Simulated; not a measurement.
# Single-point calculation, with input and output: C6H12S (charge +1)

- system: C6H12S (cyclohexanethiol), charge +1, multiplicity 2
- method: HF/def2-TZVP, UHF

The geometry is that of the parent species in another charge or spin state. The geometry comes from this level: PBE0-D4/def2-TZVP.

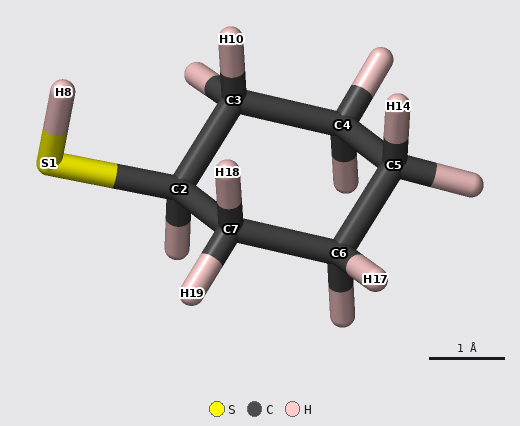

Figure 1. The input geometry (stick view, seen at a tilt; atoms are numbered from 1 in the order of the input).

Input file
```yaml
crystal:
  periodic: [false, false, false]
  atoms:
    - {symbol: S, position_ang: [2.960370, 0.526940, 0.193200]}
    - {symbol: C, position_ang: [1.220080, 0.324220, -0.285030]}
    - {symbol: C, position_ang: [0.758600, -1.123850, -0.204520]}
    - {symbol: C, position_ang: [-0.686310, -1.270480, -0.667020]}
    - {symbol: C, position_ang: [-1.616680, -0.351310, 0.110940]}
    - {symbol: C, position_ang: [-1.152800, 1.095600, 0.027580]}
    - {symbol: C, position_ang: [0.291240, 1.246630, 0.491370]}
    - {symbol: H, position_ang: [2.812950, 0.124010, 1.466750]}
    - {symbol: H, position_ang: [1.222310, 0.633730, -1.337860]}
    - {symbol: H, position_ang: [0.844960, -1.460120, 0.836580]}
    - {symbol: H, position_ang: [1.424820, -1.757880, -0.794250]}
    - {symbol: H, position_ang: [-0.748730, -1.028200, -1.735360]}
    - {symbol: H, position_ang: [-1.003820, -2.312490, -0.566840]}
    - {symbol: H, position_ang: [-1.635940, -0.663840, 1.162610]}
    - {symbol: H, position_ang: [-2.641330, -0.444280, -0.260500]}
    - {symbol: H, position_ang: [-1.235910, 1.442840, -1.009950]}
    - {symbol: H, position_ang: [-1.803270, 1.742410, 0.623540]}
    - {symbol: H, position_ang: [0.360900, 0.995090, 1.557340]}
    - {symbol: H, position_ang: [0.628540, 2.280970, 0.391410]}
basis:
  gaussian:
    orbitals: def2-TZVP
total_charge: 1
magnetization:
  spin_polarized: true
  initial_magnetization: 1
hamiltonian:
  xc: hf
```

Machine: 4 threads of AMD EPYC (Zen 3), 32 GiB of memory available, shared host.

Launched with:
```bash
dft run run.yaml --threads 4 --pin off --max-ram 12180MiB --events-out events.jsonl --progress --plain --runs-dir runs
```

Output
```
Functional definition: HF
  name "HF"
  exchange = exact_x
  correlation = 0
2248 factors; their error is unknown
mean field evaluation 1: about -17173.8288 eV, gradient 4.5e1 eV
mean field evaluation 2: about -17180.2373 eV, gradient 3.0e1 eV
mean field evaluation 4: about -17184.9110 eV, gradient 1.5e0 eV
mean field evaluation 8: about -17184.9481 eV, gradient 9.8e-2 eV
mean field evaluation 16: about -17180.0843 eV, gradient 2.0e1 eV
mean field evaluation 32: about -17184.9464 eV, gradient 2.7e-1 eV
mean field -17185.09375857 eV, -631.5405471526 hartree, gradient 2.3e-5 eV, S^2 0.767166; 1 other end points of the search recorded, 0 dependent functions left out
reference -17185.09375857 eV, -631.5405471526 hartree; 32, 31 occupied and 263, 264 virtual orbitals, 2248 factors
Total energy: -17185.09375857 eV, -631.5405471526 hartree
```

Summary

| quantity | value |
| --- | --- |
| outcome | converged |
| total energy | −631.540547 hartree |
| basis functions | 295 |
| ⟨S²⟩ | 0.767 |
| SCF solution under orbital rotations | stable |
| wall time | 12 s (CPU time 45 s) |
| peak memory | 1.4 GiB |
